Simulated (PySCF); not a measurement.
# C6H7NS: NMR shifts and electronic excitations in gas and solvents, part 2 of 2

PySCF 2.14.0. Atoms count from 0. Earlier steps stand in the parts before.

### Step 8. Excited states and response: CAM-B3LYP/def2-SVPD

The job: settings as JSON, then the geometry in Å.

```
{"job": {"kind": "uv", "xc": "CAM-B3LYP", "basis": "def2-SVPD", "dynamic": true, "nstates": 6, "ntriplets": 0}, "charge": 0, "multiplicity": 1}
C      2.702662     0.293718    -0.091348
S      1.658325    -1.147589    -0.348113
C      0.040064    -0.515016    -0.116798
C     -1.029319    -1.416477    -0.228592
C     -2.324042    -0.944068    -0.051721
N     -2.625971     0.324985     0.222381
C     -1.609379     1.173204     0.326515
C     -0.269238     0.819186     0.169091
H      2.582002     0.706966     0.920677
H      3.734324    -0.065323    -0.204450
H      2.515527     1.072773    -0.844546
H     -0.850994    -2.471466    -0.449815
H     -3.167398    -1.639281    -0.136851
H     -1.863693     2.216176     0.551159
H      0.502957     1.581813     0.270493
```

With the program's defaults for keys left out, this is: TDDFT CAM-B3LYP/def2-SVPD, vertical, gas phase, core orbitals frozen in the response.

The program printed:

```text
coarse grid: 13544 points
cycle   1  E = -685.1891618043  dE =  1.406e+00  |g| = 3.532e-01  |ddm| = 9.879e+00
cycle   2  E = -685.1942090804  dE = -5.047e-03  |g| = 3.887e-01  |ddm| = 4.502e+00
cycle   3  E = -685.2262892873  dE = -3.208e-02  |g| = 7.239e-02  |ddm| = 2.796e+00
cycle   4  E = -685.2273742827  dE = -1.085e-03  |g| = 3.517e-02  |ddm| = 3.859e-01
cycle   5  E = -685.2276954140  dE = -3.211e-04  |g| = 7.680e-03  |ddm| = 1.186e-01
cycle   6  E = -685.2277113354  dE = -1.592e-05  |g| = 1.932e-03  |ddm| = 2.536e-02
cycle   7  E = -685.2277124718  dE = -1.136e-06  |g| = 9.180e-04  |ddm| = 7.159e-03
final grid: 127592 points
cycle   8  E = -685.3196693607  dE = -3.360e-05  |g| = 2.942e-03  |ddm| = 1.268e-01
cycle   9  E = -685.3196700010  dE = -6.403e-07  |g| = 2.674e-03  |ddm| = 2.442e-02
cycle  10  E = -685.3196717607  dE = -1.760e-06  |g| = 3.606e-04  |ddm| = 8.849e-03
cycle  11  E = -685.3196717851  dE = -2.444e-08  |g| = 2.397e-04  |ddm| = 2.873e-03
cycle  12  E = -685.3196717994  dE = -1.432e-08  |g| = 5.573e-05  |ddm| = 1.026e-03
cycle  13  E = -685.3196718003  dE = -8.570e-10  |g| = 1.260e-05  |ddm| = 3.618e-04
converged SCF energy = -685.3196718003

Static polarisability (au): isotropic 97.524, principal 60.423 100.837 131.310

Singlet excitations
state   eV       nm        f      main configurations
  1   5.1694    239.8   0.00424   H-1->L 0.95
  2   5.2024    238.3   0.00706   H->L+1 0.63, H-2->L 0.24, H->L 0.09
  3   5.3315    232.6   0.22881   H->L 0.85
  4   5.3717    230.8   0.00021   H-1->L+1 0.98
  5   5.6029    221.3   0.00047   H->L+2 0.63, H->L+3 0.15
  6   6.2761    197.5   0.13539   H-2->L 0.47, H->L+1 0.23, H->L+3 0.12
```

Run time: 38 s. Hardware: 1 thread of AMD EPYC 9R14, shared host; peak memory 1.1 GiB.

Frontier orbitals and where they lie:

```tsv
orbital	eV	atoms
HOMO−3	-10.59	C2 23 %, N5 20 %, S1 20 %
HOMO−2	-8.97	C7 22 %, C4 20 %, C3 19 %
HOMO−1	-8.87	N5 59 %, C6 11 %, C4 11 %
HOMO	-7.87	S1 49 %, C2 11 %, N5 9 %
LUMO	0.20	C2 24 %, N5 20 %, C6 12 %
LUMO+1	0.51	C4 20 %, C7 18 %, C3 17 %
LUMO+2	0.95	S1 43 %, C0 16 %, H10 9 %
```

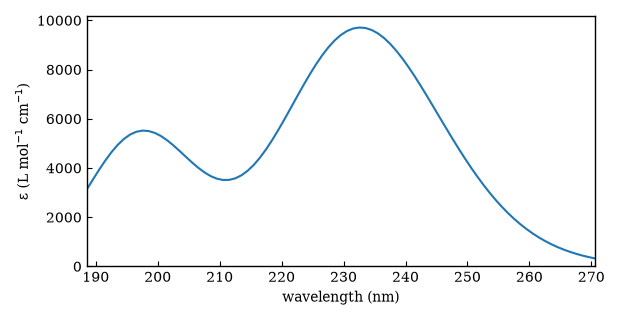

Absorption spectrum: each of the 6 states is a Gaussian band of 0.4 eV half-width at 1/e. Beyond the last state computed it falls off for lack of states.

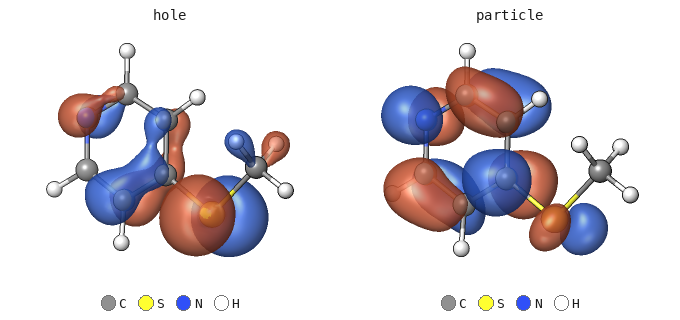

Leading natural transition orbitals of singlet state 3: the electron leaves the hole (left) for the particle orbital (right).

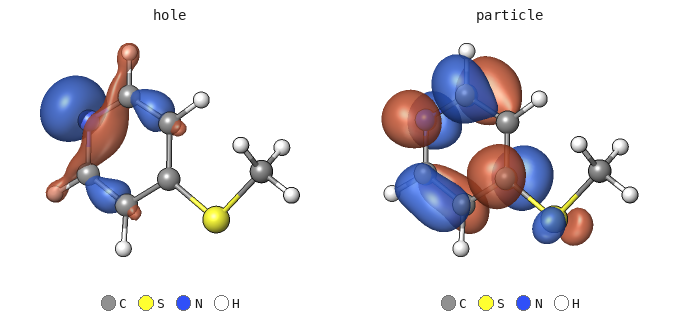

Leading natural transition orbitals of singlet state 1: the electron leaves the hole (left) for the particle orbital (right).

Further results of this job:

```tsv
property	computed
dipole moment (D)	2.90
polarisability (Å³)	14.45
HOMO–LUMO gap (eV)	8.08
−ε(HOMO) (eV)	7.87
C6 with itself (au)	3488
```

Orbitals, density, ELF and potential are computed afterwards from the orbital file.

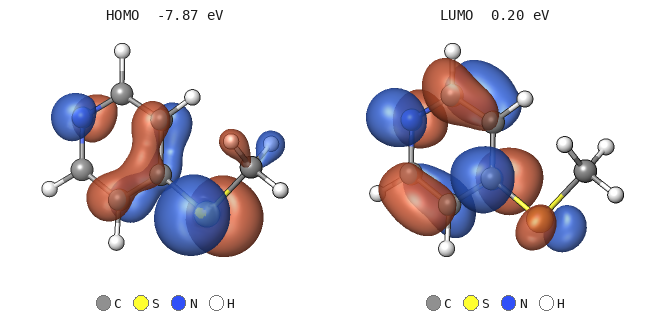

Frontier orbitals at CAM-B3LYP/def2-SVPD; each surface holds 70 % of the orbital's density, blue and red mark the sign.

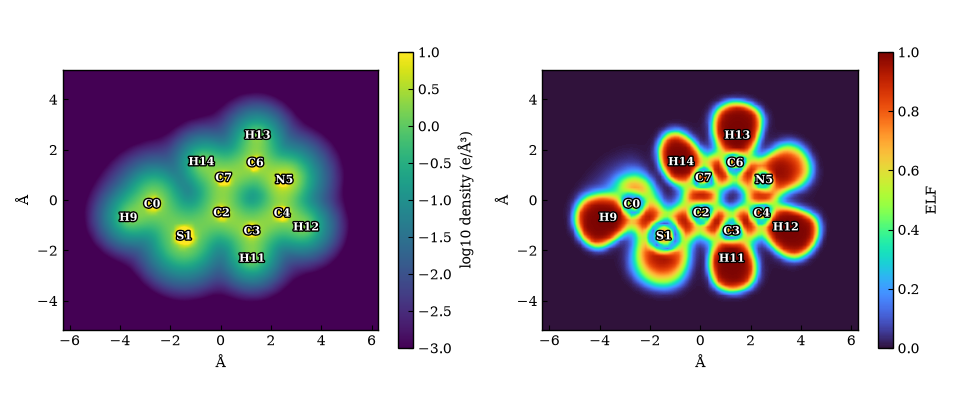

Density (left) and ELF (right) in a plane through or near 13 of the atoms.

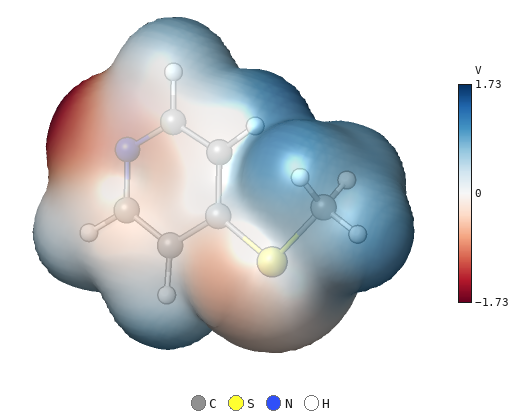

Electrostatic potential on the surface of density 0.002 e/bohr³; red is low, blue high. It runs from -1.73 V near N5 to 1.19 V near H14.

### Step 9. TDDFT and polarisability: CAM-B3LYP/def2-SVPD in acetonitrile

Settings changed since step 8:

```diff
@@ -1,2 +1,2 @@
-{"job": {"kind": "uv", "xc": "CAM-B3LYP", "basis": "def2-SVPD", "dynamic": true, "nstates": 6, "ntriplets": 0}, "charge": 0, "multiplicity": 1}
+{"job": {"kind": "uv", "xc": "CAM-B3LYP", "basis": "def2-SVPD", "solvent": "acetonitrile", "nstates": 6, "ntriplets": 0}, "charge": 0, "multiplicity": 1}
 C      2.702662     0.293718    -0.091348
```

Level: TDDFT CAM-B3LYP/def2-SVPD, vertical, IEF-PCM acetonitrile (non-equilibrium linear response), core orbitals frozen in the response.

The program printed:

```text
coarse grid: 13544 points
cycle   1  E = -685.2037253683  dE =  1.392e+00  |g| = 3.354e-01  |ddm| = 9.921e+00
cycle   2  E = -685.2130571217  dE = -9.332e-03  |g| = 3.416e-01  |ddm| = 4.419e+00
cycle   3  E = -685.2372544632  dE = -2.420e-02  |g| = 5.857e-02  |ddm| = 2.498e+00
cycle   4  E = -685.2380016447  dE = -7.472e-04  |g| = 2.799e-02  |ddm| = 4.837e-01
cycle   5  E = -685.2381987255  dE = -1.971e-04  |g| = 6.346e-03  |ddm| = 8.567e-02
cycle   6  E = -685.2382102299  dE = -1.150e-05  |g| = 1.103e-03  |ddm| = 4.171e-02
cycle   7  E = -685.2382108699  dE = -6.400e-07  |g| = 5.862e-04  |ddm| = 9.708e-03
final grid: 127592 points
cycle   8  E = -685.3300922803  dE = -3.417e-05  |g| = 2.877e-03  |ddm| = 1.299e-01
cycle   9  E = -685.3300930920  dE = -8.117e-07  |g| = 2.518e-03  |ddm| = 2.785e-02
cycle  10  E = -685.3300946170  dE = -1.525e-06  |g| = 3.330e-04  |ddm| = 1.171e-02
cycle  11  E = -685.3300946376  dE = -2.060e-08  |g| = 2.228e-04  |ddm| = 3.603e-03
cycle  12  E = -685.3300946490  dE = -1.136e-08  |g| = 4.416e-05  |ddm| = 1.076e-03
cycle  13  E = -685.3300946495  dE = -5.507e-10  |g| = 9.367e-06  |ddm| = 3.598e-04
converged SCF energy = -685.3300946495

Static polarisability (au): isotropic 138.631, principal 86.374 146.018 183.500

Singlet excitations
state   eV       nm        f      main configurations
  1   5.1530    240.6   0.19733   H->L 0.69, H->L+1 0.20
  2   5.2273    237.2   0.12825   H->L+1 0.49, H->L 0.26, H-1->L 0.21
  3   5.3715    230.8   0.00555   H-2->L 0.96
  4   5.6424    219.7   0.00015   H-2->L+1 0.98
  5   5.7764    214.6   0.00031   H->L+2 0.40, H->L+3 0.37, H->L+9 0.08
  6   6.1507    201.6   0.23520   H-1->L 0.65, H->L+1 0.30
```

Run time: 27 s. Hardware: 1 thread of AMD EPYC 9R14, shared host; peak memory 1.2 GiB.

This run: HOMO -7.84 eV, LUMO 0.15 eV; lowest singlet 5.15 eV.

### Step 10. Ultraviolet spectrum: CAM-B3LYP/def2-SVPD in chloroform

Settings changed since step 9:

```diff
@@ -1,2 +1,2 @@
-{"job": {"kind": "uv", "xc": "CAM-B3LYP", "basis": "def2-SVPD", "solvent": "acetonitrile", "nstates": 6, "ntriplets": 0}, "charge": 0, "multiplicity": 1}
+{"job": {"kind": "uv", "xc": "CAM-B3LYP", "basis": "def2-SVPD", "solvent": "chloroform", "nstates": 6, "ntriplets": 0}, "charge": 0, "multiplicity": 1}
 C      2.702662     0.293718    -0.091348
```

Method: TDDFT CAM-B3LYP/def2-SVPD, vertical, IEF-PCM chloroform (non-equilibrium linear response), core orbitals frozen in the response.

The program printed:

```text
coarse grid: 13544 points
cycle   1  E = -685.1999820849  dE =  1.396e+00  |g| = 3.389e-01  |ddm| = 9.912e+00
cycle   2  E = -685.2083735807  dE = -8.391e-03  |g| = 3.517e-01  |ddm| = 4.427e+00
cycle   3  E = -685.2341246710  dE = -2.575e-02  |g| = 6.107e-02  |ddm| = 2.570e+00
cycle   4  E = -685.2349220488  dE = -7.974e-04  |g| = 2.961e-02  |ddm| = 4.452e-01
cycle   5  E = -685.2351443143  dE = -2.223e-04  |g| = 6.543e-03  |ddm| = 9.542e-02
cycle   6  E = -685.2351564029  dE = -1.209e-05  |g| = 1.250e-03  |ddm| = 3.186e-02
cycle   7  E = -685.2351570926  dE = -6.897e-07  |g| = 6.877e-04  |ddm| = 7.325e-03
final grid: 127592 points
cycle   8  E = -685.3270615249  dE = -3.405e-05  |g| = 2.882e-03  |ddm| = 1.283e-01
cycle   9  E = -685.3270623017  dE = -7.768e-07  |g| = 2.534e-03  |ddm| = 2.669e-02
cycle  10  E = -685.3270638612  dE = -1.559e-06  |g| = 3.309e-04  |ddm| = 1.058e-02
cycle  11  E = -685.3270638812  dE = -1.997e-08  |g| = 2.261e-04  |ddm| = 3.384e-03
cycle  12  E = -685.3270638931  dE = -1.191e-08  |g| = 4.586e-05  |ddm| = 1.063e-03
cycle  13  E = -685.3270638937  dE = -5.912e-10  |g| = 9.348e-06  |ddm| = 3.511e-04
converged SCF energy = -685.3270638937

Static polarisability (au): isotropic 125.223, principal 76.249 131.368 168.052

Singlet excitations
state   eV       nm        f      main configurations
  1   5.1588    240.3   0.20309   H->L 0.69, H->L+1 0.20
  2   5.2241    237.3   0.13610   H->L+1 0.48, H->L 0.27, H-1->L 0.21
  3   5.3083    233.6   0.00566   H-2->L 0.96
  4   5.5623    222.9   0.00017   H-2->L+1 0.98
  5   5.7203    216.7   0.00034   H->L+2 0.54, H->L+3 0.24, H->L+9 0.08
  6   6.1458    201.7   0.25579   H-1->L 0.65, H->L+1 0.30
```

It took 28 s on 1 thread of AMD EPYC 9R14, shared host; peak memory 1.2 GiB.

Key values: HOMO -7.84 eV, LUMO 0.18 eV; lowest singlet 5.16 eV.

### Step 11. Side by side: NMR shifts

Shifts (ppm) of some atoms, chosen among heavy atoms and hydrogens apart, means over like atoms, with basis size and wall time:

```tsv
run	C2	C4	C0	H12	H11	S1	N5	functions	time
PBE0/pcSseg-1 in acetonitrile	160.7	155.8	16.9	8.54	7.24	6	328.5	178	18 s
PBE0/pcSseg-1 in chloroform	159.7	155.6	16.7	8.54	7.10	6	332.8	178	16 s
PBE0/pcSseg-1 in water	160.8	155.9	16.9	8.54	7.25	6	328.1	178	15 s
WP04/pcSseg-1 in chloroform	162.3	155.2	20.3	8.21	6.83	41	324.9	178	15 s
wB97X-D/pcSseg-1 in chloroform	161.6	157.3	16.6	8.57	7.15	-2	333.0	178	22 s
```

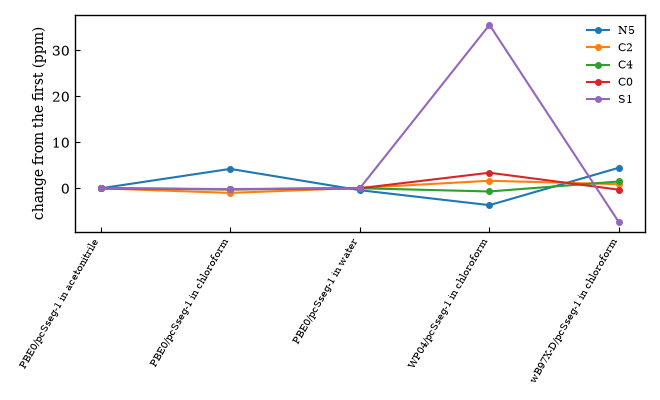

How five of the tabulated atoms move from run to run.

### Step 12. Run by run: electronic excitations

Excitations and ground-state properties, with basis size and wall time:

```tsv
run	lowest singlet (eV)	brightest (eV)	f	gap (eV)	α (Å³)	μ (D)	functions	time
CAM-B3LYP/def2-SVPD	5.17	5.33	0.229	8.08	14.45	2.90	223	38 s
CAM-B3LYP/def2-SVPD in acetonitrile	5.15	6.15	0.235	8.00	20.54	4.06	223	27 s
CAM-B3LYP/def2-SVPD in chloroform	5.16	6.15	0.256	8.02	18.56	3.71	223	28 s
```

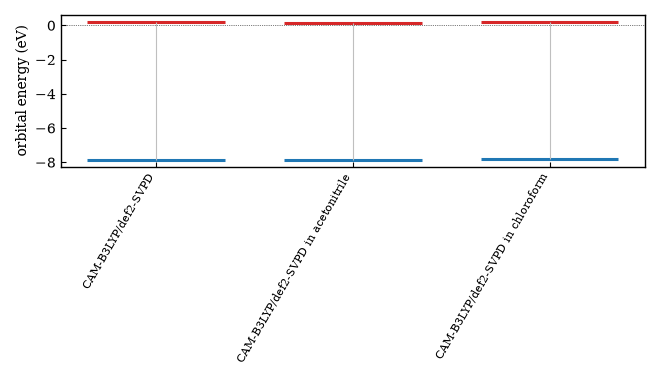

HOMO (blue) and LUMO (red) run by run.

The continuum's effect on the ground state:

```tsv
solvent	ε	polarisation energy (Eh)	μ (D)
chloroform	4.71	-0.0085	3.71
acetonitrile	35.69	-0.0127	4.06
```

### Step 13. What came out

The summary covers parts 1 to 2.

```
                                                                             quantity                          value
                                                                          point group                             Cs
                                                 rotational constants (main isotopes)           4.42, 1.17, 0.93 GHz
13C shifts against TMS (PBE0/pcSseg-1, acetonitrile, means over atoms taken as alike)  160.7, 155.8, 125.8, 16.9 ppm
 1H shifts against TMS (PBE0/pcSseg-1, acetonitrile, means over atoms taken as alike)           8.54, 7.24, 2.49 ppm
                                 33S shifts against CS2 (PBE0/pcSseg-1, acetonitrile)                          6 ppm
                                 15N shifts against NH3 (PBE0/pcSseg-1, acetonitrile)                      328.5 ppm
                                                 lowest singlet (CAM-B3LYP/def2-SVPD)    5.17 eV (240 nm), f = 0.004
                                             brightest single state of those computed    state 3, 5.33 eV, f = 0.229
                                                surface potential, least and greatest             -1.73 V and 1.19 V
                                        range of the shift of N5 (PBE0/pcSseg-1 runs)             328.1 to 332.8 ppm
                                                          range of the lowest singlet                5.15 to 5.17 eV
```

What this shows: Relaxing lowered the energy by 0.200 eV in 7 steps; the close pair that moved most is C2–C3, from 1.351 to 1.403 Å. At PBE0/pcSseg-1: Shielding is most anisotropic at N5 (span 634 ppm, paramagnetic term -394 ppm). NICS(1)zz of -25 ppm above the planar ring from C2 marks a diatropic (aromatic) ring current. The lowest singlet, at 5.17 eV, is HOMO−1→LUMO 0.95 and is weak; of the 6 states computed, the strongest absorption comes from state 3 at 5.33 eV (the last state computed is bright too, and its partners may lie past the list). At one level, PBE0/pcSseg-1: Across the 3 runs the shift of N5 moves most, between 328.1 (PBE0/pcSseg-1 in water) and 332.8 ppm (PBE0/pcSseg-1 in chloroform). The lowest singlet runs from 5.15 eV (CAM-B3LYP/def2-SVPD in acetonitrile) to 5.17 eV (CAM-B3LYP/def2-SVPD), while the orbital gap spans 8.00 to 8.08 eV. The lowest state need not be the same one in every run. The continuum holds electrostatics alone: no hydrogen bonds to the solvent, and the gas-phase geometry is kept.
